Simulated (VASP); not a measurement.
# How smearing and k-mesh change a VASP run on NaHg2

A convergence test on NaHg2: the smearing and k-mesh. The atoms are off their equilibrium sites, so that forces can be compared too. The series runs use r2SCAN. The smearing tried: ISMEAR = 0, SIGMA = 0.01; ISMEAR = 0, SIGMA = 0.05; ISMEAR = 0, SIGMA = 0.1; ISMEAR = 0, SIGMA = 0.2; ISMEAR = 0, SIGMA = 0.5; ISMEAR = 2, SIGMA = 0.01; ISMEAR = 2, SIGMA = 0.05; ISMEAR = 2, SIGMA = 0.1; ISMEAR = 2, SIGMA = 0.2; ISMEAR = 2, SIGMA = 0.5; ISMEAR = -5. The k-mesh tried: 2 2 2; 2 2 3; 3 3 4; 4 4 5; 5 5 6; 6 6 8; 8 8 10; 10 10 13. The atoms of the start are displaced at random from the sites of a P6mm cell.

Program: VASP 6.6.1. Level of theory: r2SCAN; plane waves and PAW (Na_pv, Hg). Results are calculated unless marked as measured.

### Step 1. The starting structure

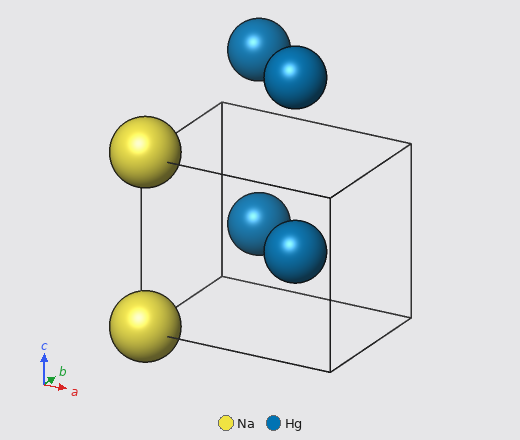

The cell as given, slightly off an axis (sodium yellow, mercury blue). 1×1×2 cells are drawn.

Coordinates:

```
Na Hg
1.0
     5.02900    0.00000    0.00000
    -2.51450    4.35524    0.00000
     0.00000    0.00000    3.23040
Na Hg
1 2
Cartesian
  0.0531 0.0538 0.0817
  0.0128 2.9166 1.5661
  2.4969 1.4958 1.6345
```

### Step 2. Smearing: ISMEAR = 0, SIGMA = 0.01

Smearing steadies the sum over the Fermi surface at the price of an entropy term. r2SCAN adds the kinetic-energy density, costs more than a GGA and is run with LASPH.

INCAR

```
SYSTEM = NaHg2
PREC = Accurate
ENCUT = 400
EDIFF = 1E-06
NELM = 100
ISMEAR = 0
SIGMA = 0.01
LREAL = .FALSE.
ALGO = Normal
METAGGA = R2SCAN
LASPH = .TRUE.
NBANDS = 21
LORBIT = 11
LWAVE = .FALSE.
LCHARG = .FALSE.
KPAR = 4
ISIF = 2
```

POSCAR

```
NaHg2
1.0
    5.0290000000      0.0000000000      0.0000000000
   -2.5145000000      4.3552417556      0.0000000000
    0.0000000000      0.0000000000      3.2304000000
Na Hg
1 2
Direct
    0.0167380000      0.0123420000      0.0252820000
    0.3373890000      0.6696810000      0.4848040000
    0.6682240000      0.3434590000      0.5059680000
```

KPOINTS

```
Automatic mesh
0
Gamma
5 5 7
0 0 0
```

The projector-augmented-wave data sets are Na_pv and Hg (PBE family, release 64).

Started as:

```console
> mpirun -np 4 vasp_std
```

The log of the run:

```text
[banner, memory and clock lines left out]
running    4 mpi-ranks, on    1 nodes
 distrk:  each k-point on    1 cores,    4 groups
 distr:  one band on    1 cores,    1 groups

 POSCAR found type information on POSCAR NaHg
 POSCAR found :  2 types and       3 ions
|                                                                             |
|               ----> ADVICE to this user running VASP <----                  |
|                                                                             |
|     You enforced a specific xc type in the INCAR file but a different       |
|     [... a line on the potential file left out ...]
|     I HOPE YOU KNOW WHAT YOU ARE DOING!                                     |
|                                                                             |

 LDA part: xc-table for (None), standard interpolation
 POSCAR, INCAR and KPOINTS ok, starting setup
 FFT: planning ... GRIDC
 FFT: planning ... GRID_SOFT
 FFT: planning ... GRID
 WAVECAR not read
 entering main loop
       N       E                     dE             d eps       ncg     rms          rms(c)
DAV:   1     0.134542918771E+03    0.13454E+03   -0.13060E+04  3696   0.135E+03
DAV:   2    -0.102106200898E+03   -0.23665E+03   -0.22358E+03  3774   0.380E+02
DAV:   3    -0.111619110488E+03   -0.95129E+01   -0.94240E+01  4352   0.855E+01
DAV:   4    -0.111707895919E+03   -0.88785E-01   -0.88745E-01  3891   0.814E+00
DAV:   5    -0.111709074697E+03   -0.11788E-02   -0.11788E-02  4256   0.891E-01    0.489E+00
DAV:   6    -0.103068215010E+03    0.86409E+01   -0.53445E+00  3961   0.246E+01    0.654E+00
DAV:   7    -0.103053244287E+03    0.14971E-01   -0.10637E-01  3866   0.360E+00    0.407E+00
DAV:   8    -0.103055716756E+03   -0.24725E-02   -0.10054E-01  3946   0.317E+00    0.368E-01
DAV:   9    -0.103055650631E+03    0.66125E-04   -0.43299E-03  4021   0.685E-01    0.219E-01
DAV:  10    -0.103055276389E+03    0.37424E-03   -0.54761E-03  3976   0.703E-01    0.527E-02
DAV:  11    -0.103055308314E+03   -0.31925E-04   -0.18687E-04  4021   0.107E-01    0.391E-02
DAV:  12    -0.103055263746E+03    0.44568E-04   -0.45358E-05  4051   0.652E-02    0.764E-03
DAV:  13    -0.103055255365E+03    0.83805E-05   -0.16415E-05  4026   0.389E-02    0.461E-03
DAV:  14    -0.103055250634E+03    0.47311E-05   -0.79710E-07  2248   0.945E-03    0.127E-03
DAV:  15    -0.103055249163E+03    0.14709E-05   -0.13098E-07  2123   0.354E-03    0.291E-04
DAV:  16    -0.103055248312E+03    0.85075E-06   -0.11285E-08  2043   0.902E-04
   1 F= -.10305525E+03 E0= -.10305517E+03  d E =-.152955E-03
```

It took 2.3 min on 4 MPI ranks of AMD EPYC 7R43, shared host; peak memory 0.79 GiB; 9.2 min of CPU time.

The logs omit lines about the potential files and the build; timing stands in the text.

Parts of OUTCAR (step 2):

```text
ion  position               nearest neighbor table
   1  0.017  0.012  0.025-   2 3.23   3 3.23   2 3.25   3 3.30   3 3.30   2 3.31
   2  0.337  0.670  0.485-   3 2.86   3 2.92   3 2.94   1 3.23   1 3.25   1 3.31
   3  0.668  0.343  0.506-   2 2.86   2 2.92   2 2.94   1 3.23   1 3.30   1 3.30

  LATTYP: Found a hexagonal cell.
 ALAT       =     5.0290000000
 C/A-ratio  =     0.6423543448

 Subroutine GETGRP returns: Found  1 space group operations
 (whereof  1 operations were pure point group operations)

The static configuration has the point symmetry C_1 .

 Found     88 irreducible k-points:

   k-points           NKPTS =     88   k-points in BZ     NKDIM =     88   number of bands    NBANDS=     21

   dimension x,y,z NGX =    36 NGY =   36 NGZ =   24
   dimension x,y,z NGXF=    72 NGYF=   72 NGZF=   48

   ENCUT  =  400.0 eV  29.40 Ry    5.42 a.u.   8.20  8.20  5.27*2*pi/ulx,y,z

   NELECT =      31.0000    total number of electrons

 k-points in reciprocal lattice and weights: Automatic mesh
   0.00000000  0.00000000  0.00000000       0.006
   0.20000000 -0.00000000  0.00000000       0.011
   0.00000000  0.20000000  0.00000000       0.011
  -0.20000000  0.20000000  0.00000000       0.011
   0.40000000  0.00000000  0.00000000       0.011
   0.00000000  0.40000000  0.00000000       0.011
  -0.40000000  0.40000000  0.00000000       0.011
   0.20000000  0.20000000  0.00000000       0.011
  -0.20000000  0.40000000  0.00000000       0.011
[...]
0.20000000  0.40000000  0.42857143       0.011
  -0.40000000 -0.40000000  0.42857143       0.011

 average (electrostatic) potential at core
       1 -52.7209       2 -46.7423       3 -46.7424

 E-fermi :   2.4757

 k-point     1 :       0.0000    0.0000    0.0000
  band No.  band energies     occupation
    ...
     11      -4.9718      2.00000
     12      -4.9190      2.00000
     13      -4.3886      2.00000
     14      -4.3350      2.00000
     15       2.3302      2.00000
     16       3.6246      0.00000
     17       3.7657      0.00000
     18       6.3059      0.00000
     19       6.4944      0.00000
     20       6.9712      0.00000
    ...

 k-point     2 :       0.2000   -0.0000    0.0000
  band No.  band energies     occupation
    ...
     11      -4.7628      2.00000
     12      -4.7453      2.00000
     13      -4.4158      2.00000
     14      -4.3228      2.00000
     15       0.2842      2.00000
     16       2.8176      0.00000
     17       4.2695      0.00000
     18       6.7483      0.00000
     19       7.7347      0.00000
     20       9.3474      0.00000
    ...

 k-point     3 :       0.0000    0.2000    0.0000
  band No.  band energies     occupation
    ...
     11      -4.7695      2.00000
     12      -4.7517      2.00000
     13      -4.4229      2.00000
     14      -4.3161      2.00000
     15       0.3016      2.00000
     16       2.8039      0.00000
     17       4.2574      0.00000
     18       6.7379      0.00000
     19       7.7689      0.00000
     20       9.3378      0.00000
    ...

  Total        0.1197034     -0.0462707      0.6279631     -0.0759576     -0.0057570      0.0444910
  in kB        2.7106090     -1.0477719     14.2198329     -1.7200136     -0.1303641      1.0074708
  external PRESSURE =       5.2942233 kB  Pullay stress =       0.0000000 kB

  energy-cutoff  :      400.00
  volume of cell :       70.75
      direct lattice vectors                 reciprocal lattice vectors
     5.029000000  0.000000000  0.000000000     0.198846689  0.114804190  0.000000000
    -2.514500000  4.355241756  0.000000000     0.000000000  0.229608379  0.000000000
     0.000000000  0.000000000  3.230400000     0.000000000  0.000000000  0.309559188

 POSITION                                       TOTAL-FORCE (eV/Angst)
 -----------------------------------------------------------------------------------
      0.05314      0.05375      0.08167        -0.097478     -0.033639     -0.089657
      0.01282      2.91662      1.56611        -0.034180      0.110391      0.052254
      2.49687      1.49585      1.63448         0.131658     -0.076752      0.037403
 -----------------------------------------------------------------------------------
    total drift:                               -0.030035      0.009969     -0.004155

  FREE ENERGIE OF THE ION-ELECTRON SYSTEM (eV)
  ---------------------------------------------------
  free  energy   TOTEN  =      -103.0552483123 eV

  energy  without entropy=     -103.0550953570  energy(sigma->0) =     -103.05517183

 total charge
# of ion       s       p       d       tot
------------------------------------------
    1        0.062   5.982   0.000   6.045
    2        0.894   0.328   9.287  10.510
    3        0.894   0.328   9.287  10.509
--------------------------------------------------
tot          1.851   6.638  18.574  27.064

[... 3 further parts left out ...]
```

This run has no spin polarisation. Its electron count is odd, so without a moment it is a metal by construction. The k-mesh is coarse for a metal. The PAW data sets were made with PBE, which is usual practice but a small mismatch for other functionals.

Numbers from this step:

```yaml
scf_cycles: 16
electrons: 31
bands: 21
irreducible_k_points: 88
symmetry_operations: 1
free_energy_toten: -103.0552 eV
energy_at_zero_smearing: -103.0552 eV
fermi_energy: 2.476 eV
pressure: 0.5294 GPa
metallic: yes
```

The series starts at -34.3517 eV an atom and 0.53 GPa, after 16 cycles in 2.3 min. The entropy term T·S comes to 0.05 meV an atom in size.

### Step 3. Smearing: ISMEAR = 0, SIGMA = 0.05

INCAR, as its differences from that of step 2:

```diff
@@ -6,3 +6,3 @@
 ISMEAR = 0
-SIGMA = 0.01
+SIGMA = 0.05
 LREAL = .FALSE.
```

POSCAR is that of step 2.

KPOINTS is that of step 2.

Started as:

```console
> mpirun -np 4 vasp_std
```

The log of the run:

```text
[banner, memory and clock lines left out]
running    4 mpi-ranks, on    1 nodes
[...]
[... a notice as in an earlier step ...]

 LDA part: xc-table for (None), standard interpolation
 POSCAR, INCAR and KPOINTS ok, starting setup
[...]
entering main loop
       N       E                     dE             d eps       ncg     rms          rms(c)
DAV:   1     0.134542572179E+03    0.13454E+03   -0.13060E+04  3696   0.135E+03
DAV:   2    -0.102106582844E+03   -0.23665E+03   -0.22357E+03  3774   0.380E+02
DAV:   3    -0.111619982002E+03   -0.95134E+01   -0.94231E+01  4352   0.855E+01
DAV:   4    -0.111708709981E+03   -0.88728E-01   -0.88680E-01  3891   0.814E+00
[...]
DAV:  14    -0.103056318718E+03    0.40599E-05   -0.73504E-07  2153   0.901E-03    0.161E-03
DAV:  15    -0.103056317539E+03    0.11787E-05   -0.20372E-07  2138   0.435E-03    0.363E-04
DAV:  16    -0.103056316767E+03    0.77248E-06   -0.13188E-08  2058   0.119E-03
   1 F= -.10305632E+03 E0= -.10305528E+03  d E =-.206933E-02
```

Run time: 2.4 min. Hardware: 4 MPI ranks; peak memory 0.76 GiB; 9.3 min of CPU time.

From OUTCAR (step 3):

```text
  Total        0.1379898     -0.0338217      0.6209727     -0.0873074      0.0076998      0.0180241
  in kB        3.1246937     -0.7658709     14.0615392     -1.9770223      0.1743563      0.4081436
  external PRESSURE =       5.4734540 kB  Pullay stress =       0.0000000 kB

 POSITION                                       TOTAL-FORCE (eV/Angst)
 -----------------------------------------------------------------------------------
      0.05314      0.05375      0.08167        -0.097400     -0.033749     -0.089606
      0.01282      2.91662      1.56611        -0.052667      0.115049      0.053028
      2.49687      1.49585      1.63448         0.150067     -0.081299      0.036578
 -----------------------------------------------------------------------------------
    total drift:                               -0.030014      0.009969     -0.004149

  FREE ENERGIE OF THE ION-ELECTRON SYSTEM (eV)
  ---------------------------------------------------
  free  energy   TOTEN  =      -103.0563167666 eV

  energy  without entropy=     -103.0542474411  energy(sigma->0) =     -103.05528210

[... 2 parts as in an earlier step ...]

[... 1 further part left out ...]
[key lines of the parts left out:]
E-fermi :   2.4855
```

Against the run before the energy at zero width moves by -0.04 meV an atom and the pressure by +0.02 GPa, after 16 cycles in 2.4 min. The entropy term T·S comes to 0.69 meV an atom in size.

### Step 4. Smearing: ISMEAR = 0, SIGMA = 0.1

INCAR, as its differences from that of step 3:

```diff
@@ -6,3 +6,3 @@
 ISMEAR = 0
-SIGMA = 0.05
+SIGMA = 0.1
 LREAL = .FALSE.
```

POSCAR is that of step 3.

KPOINTS is that of step 3.

Started as:

```console
> mpirun -np 4 vasp_std
```

The log of the run:

```text
[... set-up lines as in an earlier step ...]
 entering main loop
       N       E                     dE             d eps       ncg     rms          rms(c)
DAV:   1     0.134541487970E+03    0.13454E+03   -0.13060E+04  3696   0.135E+03
DAV:   2    -0.102107861567E+03   -0.23665E+03   -0.22356E+03  3774   0.380E+02
DAV:   3    -0.111622423673E+03   -0.95146E+01   -0.94228E+01  4352   0.855E+01
DAV:   4    -0.111711040905E+03   -0.88617E-01   -0.88573E-01  3891   0.814E+00
[...]
DAV:  14    -0.103059181299E+03    0.38236E-05   -0.49772E-07  2153   0.739E-03    0.141E-03
DAV:  15    -0.103059180286E+03    0.10121E-05   -0.14134E-07  2113   0.364E-03    0.263E-04
DAV:  16    -0.103059179516E+03    0.77057E-06   -0.10044E-08  2063   0.104E-03
   1 F= -.10305918E+03 E0= -.10305574E+03  d E =-.688046E-02
```

The job ended after 2.3 min (4 MPI ranks; peak memory 0.77 GiB).

Parts of OUTCAR (step 4):

```text
  Total        0.2054290      0.0259859      0.5682775     -0.0948894      0.0099033      0.0155169
  in kB        4.6518118      0.5884351     12.8682901     -2.1487106      0.2242542      0.3513706
  external PRESSURE =       6.0361790 kB  Pullay stress =       0.0000000 kB

 POSITION                                       TOTAL-FORCE (eV/Angst)
 -----------------------------------------------------------------------------------
      0.05314      0.05375      0.08167        -0.097527     -0.033925     -0.089351
      0.01282      2.91662      1.56611        -0.067372      0.122833      0.054388
      2.49687      1.49585      1.63448         0.164899     -0.088907      0.034963
 -----------------------------------------------------------------------------------
    total drift:                               -0.030056      0.009983     -0.003941

  FREE ENERGIE OF THE ION-ELECTRON SYSTEM (eV)
  ---------------------------------------------------
  free  energy   TOTEN  =      -103.0591795159 eV

  energy  without entropy=     -103.0522990521  energy(sigma->0) =     -103.05573928

[... 2 parts as in an earlier step ...]

[... 1 further part left out ...]
[key lines of the parts left out:]
E-fermi :   2.4879
```

Against the run before the energy at zero width moves by -0.15 meV an atom and the pressure by +0.06 GPa, after 16 cycles in 2.3 min. The entropy term T·S comes to 2.29 meV an atom in size.

### Step 5. Smearing: ISMEAR = 0, SIGMA = 0.2

INCAR, as its differences from that of step 4:

```diff
@@ -6,3 +6,3 @@
 ISMEAR = 0
-SIGMA = 0.1
+SIGMA = 0.2
 LREAL = .FALSE.
```

POSCAR is that of step 4.

KPOINTS is that of step 4.

Started as:

```console
> mpirun -np 4 vasp_std
```

The log of the run:

```text
[... set-up lines as in an earlier step ...]
 entering main loop
       N       E                     dE             d eps       ncg     rms          rms(c)
DAV:   1     0.134535740302E+03    0.13454E+03   -0.13060E+04  3696   0.135E+03
DAV:   2    -0.102113212294E+03   -0.23665E+03   -0.22357E+03  3774   0.380E+02
DAV:   3    -0.111629995831E+03   -0.95168E+01   -0.94235E+01  4352   0.855E+01
DAV:   4    -0.111718527459E+03   -0.88532E-01   -0.88498E-01  3891   0.814E+00
[...]
DAV:  13    -0.103068341137E+03    0.29801E-05   -0.28882E-06  3507   0.154E-02    0.394E-03
DAV:  14    -0.103068336917E+03    0.42203E-05   -0.57192E-07  2138   0.854E-03    0.965E-04
DAV:  15    -0.103068336480E+03    0.43630E-06   -0.72245E-08  2113   0.242E-03
   1 F= -.10306834E+03 E0= -.10305667E+03  d E =-.233234E-01
```

Elapsed: 2.2 min, on 4 MPI ranks; peak memory 0.77 GiB.

OUTCAR, selected parts (step 5):

```text
  Total        0.2850176      0.0814062      0.5990771     -0.1073146      0.0100857      0.0153719
  in kB        6.4540457      1.8433919     13.5657275     -2.4300714      0.2283840      0.3480861
  external PRESSURE =       7.2877217 kB  Pullay stress =       0.0000000 kB

 POSITION                                       TOTAL-FORCE (eV/Angst)
 -----------------------------------------------------------------------------------
      0.05314      0.05375      0.08167        -0.097276     -0.033848     -0.088929
      0.01282      2.91662      1.56611        -0.075682      0.129486      0.056807
      2.49687      1.49585      1.63448         0.172958     -0.095638      0.032122
 -----------------------------------------------------------------------------------
    total drift:                               -0.030098      0.009965     -0.003631

  FREE ENERGIE OF THE ION-ELECTRON SYSTEM (eV)
  ---------------------------------------------------
  free  energy   TOTEN  =      -103.0683364803 eV

  energy  without entropy=     -103.0450130841  energy(sigma->0) =     -103.05667478

[... 2 parts as in an earlier step ...]

[... 1 further part left out ...]
[key lines of the parts left out:]
E-fermi :   2.4951
```

Against the run before the energy at zero width moves by -0.31 meV an atom and the pressure by +0.13 GPa, after 15 cycles in 2.2 min. The entropy term T·S comes to 7.77 meV an atom in size.

### Step 6. Smearing: ISMEAR = 0, SIGMA = 0.5

INCAR, as its differences from that of step 5:

```diff
@@ -6,3 +6,3 @@
 ISMEAR = 0
-SIGMA = 0.2
+SIGMA = 0.5
 LREAL = .FALSE.
```

POSCAR is that of step 5.

KPOINTS is that of step 5.

Started as:

```console
> mpirun -np 4 vasp_std
```

The log of the run:

```text
[... set-up lines as in an earlier step ...]
 entering main loop
       N       E                     dE             d eps       ncg     rms          rms(c)
DAV:   1     0.134493131803E+03    0.13449E+03   -0.13060E+04  3696   0.135E+03
DAV:   2    -0.102157388500E+03   -0.23665E+03   -0.22367E+03  3774   0.380E+02
DAV:   3    -0.111677825044E+03   -0.95204E+01   -0.94248E+01  4352   0.856E+01
DAV:   4    -0.111766409411E+03   -0.88584E-01   -0.88544E-01  3891   0.814E+00
[...]
DAV:  13    -0.103124025118E+03    0.29998E-05   -0.24287E-06  3323   0.141E-02    0.373E-03
DAV:  14    -0.103124020667E+03    0.44509E-05   -0.56873E-07  2138   0.859E-03    0.760E-04
DAV:  15    -0.103124020510E+03    0.15656E-06   -0.50038E-08  2098   0.191E-03
   1 F= -.10312402E+03 E0= -.10306240E+03  d E =-.123236E+00
```

The job ended after 2.4 min (4 MPI ranks; peak memory 0.76 GiB; 9.7 min of CPU time).

From OUTCAR (step 6):

```text
  Total        0.4199681      0.2012346      0.7426103     -0.1140905      0.0097052      0.0151016
  in kB        9.5099164      4.5568311     16.8159471     -2.5835073      0.2197685      0.3419654
  external PRESSURE =      10.2942315 kB  Pullay stress =       0.0000000 kB

 POSITION                                       TOTAL-FORCE (eV/Angst)
 -----------------------------------------------------------------------------------
      0.05314      0.05375      0.08167        -0.096578     -0.033642     -0.088268
      0.01282      2.91662      1.56611        -0.080809      0.133732      0.062898
      2.49687      1.49585      1.63448         0.177387     -0.100090      0.025371
 -----------------------------------------------------------------------------------
    total drift:                               -0.029932      0.009881     -0.002876

  FREE ENERGIE OF THE ION-ELECTRON SYSTEM (eV)
  ---------------------------------------------------
  free  energy   TOTEN  =      -103.1240205103 eV

  energy  without entropy=     -103.0007847704  energy(sigma->0) =     -103.06240264

[... 2 parts as in an earlier step ...]

[... 1 further part left out ...]
[key lines of the parts left out:]
E-fermi :   2.4855
```

Against the run before the energy at zero width moves by -1.91 meV an atom and the pressure by +0.30 GPa, after 15 cycles in 2.4 min. The entropy term T·S comes to 41.08 meV an atom in size.

(Continued in part 2 of 4.)

[Lines on the potential files, build, host, timing and source positions are cut from VASP's logs without a mark.]

[Logs are printed without paths, hosts, clocks, repeated set-up lines and the standing remarks that a program may print on its own settings, such as how far it seeks lower states.]

[Hosts, paths, dates, database ids (printed as entryN), source tags and the programs' standing remarks are cut or masked in the printed files.]

[A measured line is paired with the nearest computed mode of its activity, which favours agreement.]

[In band tables of VASP the shares of atoms and orbitals are scaled to a sum of 1 inside the atoms' spheres.]
